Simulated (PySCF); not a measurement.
# C₄H₇B: NMR shifts at several levels of theory, part 2 of 2

PySCF 2.14.0. Atoms count from 0.

## 8. NMR shieldings: PBE0/cc-pVTZ

What the job is given:

```
{"job": {"kind": "nmr", "xc": "PBE0", "basis": "cc-pVTZ", "pop": true}, "charge": 0, "multiplicity": 1}
B     -0.984679     0.380261    -0.242986
C     -0.954153    -0.616091     1.177417
C      0.036724    -0.936032     0.208296
C      0.716645     0.121671    -0.382697
C      1.823851     0.690756    -0.818000
H     -0.902102     1.483763     0.239910
H     -1.732815     0.139976    -1.156158
H     -1.737195    -1.358402     1.344139
H     -0.699722     0.009574     2.033935
H     -0.129548    -1.819344    -0.422146
H      2.805512     0.280353    -0.560380
H      1.793510     1.593908    -1.432492
```

Method: GIAO PBE0/cc-pVTZ NMR shielding, non-relativistic, gas phase.

The log of the run:

```text
coarse grid: 9776 points
cycle   1  E = -181.2015272430  dE =  6.533e-01  |g| = 3.202e-01  |ddm| = 7.052e+00
cycle   2  E = -181.2033335667  dE = -1.806e-03  |g| = 3.282e-01  |ddm| = 1.324e+00
cycle   3  E = -181.2325819239  dE = -2.925e-02  |g| = 4.591e-02  |ddm| = 6.714e-01
cycle   4  E = -181.2329491018  dE = -3.672e-04  |g| = 2.479e-02  |ddm| = 1.050e-01
cycle   5  E = -181.2330974794  dE = -1.484e-04  |g| = 5.331e-03  |ddm| = 4.180e-02
cycle   6  E = -181.2331032345  dE = -5.755e-06  |g| = 2.603e-03  |ddm| = 9.884e-03
final grid: 93648 points
cycle   7  E = -181.2264781427  dE = -6.101e-05  |g| = 9.039e-03  |ddm| = 1.226e-01
cycle   8  E = -181.2264523375  dE =  2.581e-05  |g| = 1.335e-02  |ddm| = 3.637e-02
cycle   9  E = -181.2264990714  dE = -4.673e-05  |g| = 2.121e-03  |ddm| = 2.055e-02
cycle  10  E = -181.2265001628  dE = -1.091e-06  |g| = 2.458e-04  |ddm| = 3.405e-03
cycle  11  E = -181.2265001716  dE = -8.808e-09  |g| = 1.588e-04  |ddm| = 5.862e-04
cycle  12  E = -181.2265001782  dE = -6.630e-09  |g| = 2.741e-05  |ddm| = 2.673e-04
cycle  13  E = -181.2265001784  dE = -1.911e-10  |g| = 8.670e-06  |ddm| = 5.318e-05
converged SCF energy = -181.2265001784

GIAO shielding tensors (ppm)
atom      isotropic    diamagn.    paramagn.     s11        s22        s33       span
  0 B      159.500     195.251     -35.750    132.420    145.005    201.077     68.657
  1 C      137.987     248.717    -110.730     98.473    139.712    175.776     77.304
  2 C       95.122     253.975    -158.854     35.082     86.456    163.826    128.744
  3 C        1.391     255.826    -254.436    -50.931      6.303     48.801     99.731
  4 C       87.584     254.689    -167.105     -7.115    101.172    168.696    175.810
  5 H       29.646      29.789      -0.143     26.551     27.309     35.078      8.527
  6 H       31.511      30.530       0.980     26.964     27.640     39.929     12.965
  7 H       28.587      29.730      -1.143     24.645     25.329     35.786     11.141
  8 H       28.744      30.310      -1.567     23.856     25.990     36.386     12.530
  9 H       26.039      30.541      -4.502     22.060     24.619     31.437      9.377
 10 H       25.571      29.667      -4.096     22.669     24.554     29.489      6.820
 11 H       26.075      29.953      -3.879     23.319     24.590     30.315      6.996
```

Wall time 21 s (1 thread of Arm Neoverse V2, shared host); peak memory 0.85 GiB.

Key values: δ C3 185.9, C4 99.7, C2 92.2, C1 49.3, H10 5.47, H9 5.25 ppm (means over like atoms).

## 9. Shielding tensors: PBE0/aug-cc-pVDZ

Same as in step 8 but for these lines:

```diff
@@ -1,2 +1,2 @@
-{"job": {"kind": "nmr", "xc": "PBE0", "basis": "cc-pVTZ", "pop": true}, "charge": 0, "multiplicity": 1}
+{"job": {"kind": "nmr", "xc": "PBE0", "basis": "aug-cc-pVDZ", "pop": true}, "charge": 0, "multiplicity": 1}
 B     -0.984679     0.380261    -0.242986
```

Method: GIAO PBE0/aug-cc-pVDZ NMR shielding, non-relativistic, gas phase.

The log of the run:

```text
coarse grid: 9776 points
cycle   1  E = -181.1478703447  dE =  6.828e-01  |g| = 2.956e-01  |ddm| = 1.097e+01
cycle   2  E = -181.1496345861  dE = -1.764e-03  |g| = 3.049e-01  |ddm| = 2.571e+00
cycle   3  E = -181.1763047527  dE = -2.667e-02  |g| = 4.288e-02  |ddm| = 9.888e-01
cycle   4  E = -181.1766732474  dE = -3.685e-04  |g| = 2.096e-02  |ddm| = 1.460e-01
cycle   5  E = -181.1767847085  dE = -1.115e-04  |g| = 5.228e-03  |ddm| = 7.113e-02
cycle   6  E = -181.1767904881  dE = -5.780e-06  |g| = 2.582e-03  |ddm| = 1.538e-02
final grid: 93648 points
cycle   7  E = -181.1845585292  dE = -1.928e-05  |g| = 9.142e-03  |ddm| = 2.321e-01
cycle   8  E = -181.1845299586  dE =  2.857e-05  |g| = 1.375e-02  |ddm| = 6.391e-02
cycle   9  E = -181.1845817720  dE = -5.181e-05  |g| = 2.114e-03  |ddm| = 3.218e-02
cycle  10  E = -181.1845829208  dE = -1.149e-06  |g| = 1.557e-04  |ddm| = 5.658e-03
cycle  11  E = -181.1845829242  dE = -3.304e-09  |g| = 1.176e-04  |ddm| = 7.648e-04
cycle  12  E = -181.1845829279  dE = -3.788e-09  |g| = 2.179e-05  |ddm| = 3.475e-04
cycle  13  E = -181.1845829281  dE = -1.288e-10  |g| = 7.831e-06  |ddm| = 8.867e-05
converged SCF energy = -181.1845829281

GIAO shielding tensors (ppm)
atom      isotropic    diamagn.    paramagn.     s11        s22        s33       span
  0 B      163.016     229.798     -66.782    137.278    148.830    202.939     65.660
  1 C      148.316     219.117     -70.801    109.943    149.680    185.326     75.383
  2 C      107.060     242.321    -135.261     49.937     98.544    172.699    122.761
  3 C       18.140     204.213    -186.073    -29.591     20.446     63.566     93.157
  4 C      100.297     248.739    -148.441     10.360    111.777    178.755    168.396
  5 H       29.714      25.602       4.112     26.694     27.356     35.091      8.397
  6 H       31.492      25.742       5.749     27.001     27.615     39.859     12.857
  7 H       28.643      33.578      -4.935     24.700     25.468     35.761     11.060
  8 H       28.843      32.730      -3.887     24.031     26.076     36.422     12.390
  9 H       26.125      32.977      -6.853     22.222     24.655     31.498      9.276
 10 H       25.582      37.102     -11.520     22.710     24.590     29.445      6.735
 11 H       26.074      37.050     -10.976     23.375     24.587     30.261      6.887
```

It took 12 s on 1 thread of Arm Neoverse V2, shared host; peak memory 0.85 GiB.

This run: δ C3 177.0, C4 94.8, C2 88.1, C1 46.8, H10 5.57, H9 5.27 ppm (means over like atoms).

## 10. Nuclear shieldings: PBE0/IGLO-III

Same as in step 9 but for these lines:

```diff
@@ -1,2 +1,2 @@
-{"job": {"kind": "nmr", "xc": "PBE0", "basis": "aug-cc-pVDZ", "pop": true}, "charge": 0, "multiplicity": 1}
+{"job": {"kind": "nmr", "xc": "PBE0", "basis": "IGLO-III", "pop": true}, "charge": 0, "multiplicity": 1}
 B     -0.984679     0.380261    -0.242986
```

Level: GIAO PBE0/IGLO-III NMR shielding, non-relativistic, gas phase.

The log of the run:

```text
coarse grid: 9776 points
cycle   1  E = -181.2053757952  dE =  6.527e-01  |g| = 3.224e-01  |ddm| = 2.211e+00
cycle   2  E = -181.2068901181  dE = -1.514e-03  |g| = 3.275e-01  |ddm| = 5.507e-01
cycle   3  E = -181.2359812798  dE = -2.909e-02  |g| = 4.862e-02  |ddm| = 2.784e-01
cycle   4  E = -181.2363715478  dE = -3.903e-04  |g| = 2.719e-02  |ddm| = 4.230e-02
cycle   5  E = -181.2365512501  dE = -1.797e-04  |g| = 5.982e-03  |ddm| = 1.959e-02
cycle   6  E = -181.2365582326  dE = -6.982e-06  |g| = 2.905e-03  |ddm| = 4.474e-03
final grid: 93648 points
cycle   7  E = -181.2340757444  dE = -7.148e-05  |g| = 9.296e-03  |ddm| = 7.260e-02
cycle   8  E = -181.2340453744  dE =  3.037e-05  |g| = 1.419e-02  |ddm| = 1.424e-02
cycle   9  E = -181.2340978372  dE = -5.246e-05  |g| = 2.125e-03  |ddm| = 8.250e-03
cycle  10  E = -181.2340989178  dE = -1.081e-06  |g| = 2.731e-04  |ddm| = 1.188e-03
cycle  11  E = -181.2340989301  dE = -1.223e-08  |g| = 1.561e-04  |ddm| = 2.716e-04
cycle  12  E = -181.2340989364  dE = -6.319e-09  |g| = 3.016e-05  |ddm| = 1.263e-04
cycle  13  E = -181.2340989366  dE = -2.312e-10  |g| = 9.142e-06  |ddm| = 2.649e-05
converged SCF energy = -181.2340989366

GIAO shielding tensors (ppm)
atom      isotropic    diamagn.    paramagn.     s11        s22        s33       span
  0 B      156.532     192.823     -36.291    128.287    141.313    199.995     71.708
  1 C      133.229     251.402    -118.173     92.544    134.778    172.366     79.822
  2 C       89.074     258.232    -169.158     27.454     80.231    159.537    132.083
  3 C       -8.115     254.281    -262.396    -61.952     -3.968     41.574    103.526
  4 C       81.270     256.364    -175.094    -15.968     95.157    164.619    180.587
  5 H       29.663      29.586       0.077     26.565     27.335     35.090      8.526
  6 H       31.519      29.878       1.641     26.990     27.604     39.962     12.971
  7 H       28.683      29.868      -1.185     24.732     25.430     35.888     11.155
  8 H       28.847      30.942      -2.095     24.002     26.056     36.483     12.481
  9 H       26.106      31.145      -5.039     22.050     24.662     31.606      9.556
 10 H       25.635      30.177      -4.542     22.727     24.655     29.522      6.795
 11 H       26.140      30.510      -4.370     23.395     24.700     30.325      6.930
```

Run time: 19 s. Hardware: 1 thread of Arm Neoverse V2, shared host; peak memory 1 GiB.

In short: δ C3 191.9, C4 102.5, C2 94.7, C1 50.5, H10 5.49, H9 5.27 ppm (means over like atoms).

## 11. Shielding tensors: PBE0/pcSseg-0

Same as in step 10 but for these lines:

```diff
@@ -1,2 +1,2 @@
-{"job": {"kind": "nmr", "xc": "PBE0", "basis": "IGLO-III", "pop": true}, "charge": 0, "multiplicity": 1}
+{"job": {"kind": "nmr", "xc": "PBE0", "basis": "pcSseg-0", "pop": true}, "charge": 0, "multiplicity": 1}
 B     -0.984679     0.380261    -0.242986
```

Level: GIAO PBE0/pcSseg-0 NMR shielding, non-relativistic, gas phase.

The log of the run:

```text
coarse grid: 9776 points
cycle   1  E = -180.7583980563  dE =  6.367e-01  |g| = 2.340e-01  |ddm| = 3.530e+00
cycle   2  E = -180.7591550717  dE = -7.570e-04  |g| = 2.516e-01  |ddm| = 7.898e-01
cycle   3  E = -180.7761776305  dE = -1.702e-02  |g| = 5.404e-02  |ddm| = 3.736e-01
cycle   4  E = -180.7768456615  dE = -6.680e-04  |g| = 2.285e-02  |ddm| = 9.876e-02
cycle   5  E = -180.7769814902  dE = -1.358e-04  |g| = 7.370e-03  |ddm| = 3.786e-02
cycle   6  E = -180.7769946550  dE = -1.316e-05  |g| = 1.292e-03  |ddm| = 8.259e-03
cycle   7  E = -180.7769950980  dE = -4.430e-07  |g| = 2.498e-04  |ddm| = 2.879e-03
final grid: 93648 points
cycle   8  E = -180.7549464042  dE = -1.526e-05  |g| = 4.062e-03  |ddm| = 2.650e-02
cycle   9  E = -180.7549462961  dE =  1.081e-07  |g| = 4.169e-03  |ddm| = 1.275e-02
cycle  10  E = -180.7549510799  dE = -4.784e-06  |g| = 7.203e-04  |ddm| = 7.077e-03
cycle  11  E = -180.7549512221  dE = -1.423e-07  |g| = 9.058e-05  |ddm| = 8.942e-04
cycle  12  E = -180.7549512232  dE = -1.041e-09  |g| = 6.993e-05  |ddm| = 1.853e-04
cycle  13  E = -180.7549512245  dE = -1.330e-09  |g| = 9.998e-06  |ddm| = 1.068e-04
cycle  14  E = -180.7549512245  dE = -2.751e-11  |g| = 2.906e-06  |ddm| = 1.999e-05
converged SCF energy = -180.7549512245

GIAO shielding tensors (ppm)
atom      isotropic    diamagn.    paramagn.     s11        s22        s33       span
  0 B      161.056     189.944     -28.888    131.773    147.181    204.214     72.441
  1 C      139.766     257.362    -117.595     96.971    137.981    184.347     87.377
  2 C       97.752     263.443    -165.691     36.059     84.510    172.686    136.628
  3 C        4.486     282.181    -277.695    -48.190      4.630     57.020    105.210
  4 C       83.823     255.322    -171.499    -15.931     93.637    173.762    189.693
  5 H       30.187      28.333       1.854     26.556     28.236     35.768      9.212
  6 H       32.102      29.251       2.851     27.448     28.196     40.661     13.213
  7 H       30.051      30.582      -0.531     26.131     26.998     37.025     10.895
  8 H       29.951      30.588      -0.636     25.132     27.009     37.713     12.581
  9 H       27.740      31.922      -4.182     24.034     25.884     33.301      9.267
 10 H       26.961      28.821      -1.859     24.417     25.929     30.538      6.121
 11 H       27.381      29.511      -2.131     24.975     25.841     31.326      6.351
```

Wall time 3.5 s (1 thread of Arm Neoverse V2, shared host); peak memory 0.4 GiB.

This run: δ C3 189.0, C4 109.7, C2 95.8, C1 53.8, H10 5.66, H9 5.09 ppm (means over like atoms).

## 12. Run by run: NMR shifts

Shifts (ppm) of some atoms, chosen among heavy atoms and hydrogens apart, means over like atoms, with basis size and wall time:

```tsv
run	C3	C4	C2	C1	H7	H5	B0	functions	time
PBE0/6-31G*	169.7	93.9	85.4	47.0	2.60	0.92	-51.5	84	5.2 s
PBE0/6-311+G(2d,p)	185.7	99.1	91.4	48.8	2.59	0.82	-56.5	177	14 s
PBE0/def2-SVP	175.9	95.8	87.3	46.7	2.45	0.68	-53.3	105	6.5 s
PBE0/def2-TZVP	187.7	100.1	93.0	49.3	2.62	0.82	-56.7	197	17 s
PBE0/cc-pVDZ	177.1	96.7	88.6	48.1	2.54	0.70	-50.8	105	6.9 s
PBE0/cc-pVTZ	185.9	99.7	92.2	49.3	2.63	0.71	-56.7	248	21 s
PBE0/aug-cc-pVDZ	177.0	94.8	88.1	46.8	2.65	0.79	-52.8	178	12 s
PBE0/IGLO-III	191.9	102.5	94.7	50.5	2.61	0.78	-56.6	245	19 s
PBE0/pcSseg-0	189.0	109.7	95.8	53.8	2.83	1.69	-56.2	59	3.5 s
```

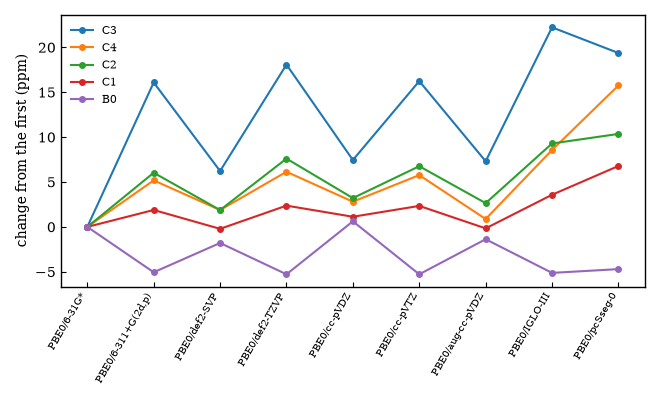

How five of the tabulated atoms move from run to run.

## 13. Results

What follows sums up all 2 parts.

```
                                                            quantity                        value
                                                         point group                           C1
                                rotational constants (main isotopes)        13.68, 3.93, 3.49 GHz
                                13C shifts against TMS (PBE0/6-31G*)  169.7, 93.9, 85.4, 47.0 ppm
1H shifts against TMS (PBE0/6-31G*, means over atoms taken as alike)   5.33, 5.03, 2.60, 0.92 ppm
                           11B shifts against BF3·OEt2 (PBE0/6-31G*)                    -51.5 ppm
                                            range of the shift of C3           169.7 to 191.9 ppm
```

What this shows: Single values in the summary come from the first run of each kind that ended normally (PBE0/6-31G*), which need not be the best level. Relaxing lowered the energy by 0.288 eV in 18 steps; the close pair that moved most is B0–C3, from 2.544 to 1.727 Å. At PBE0/6-31G*: Shielding is most anisotropic at C4 (span 162 ppm, paramagnetic term -163 ppm). Across the 9 runs the shift of C3 moves most, between 169.7 (PBE0/6-31G*) and 191.9 ppm (PBE0/IGLO-III).
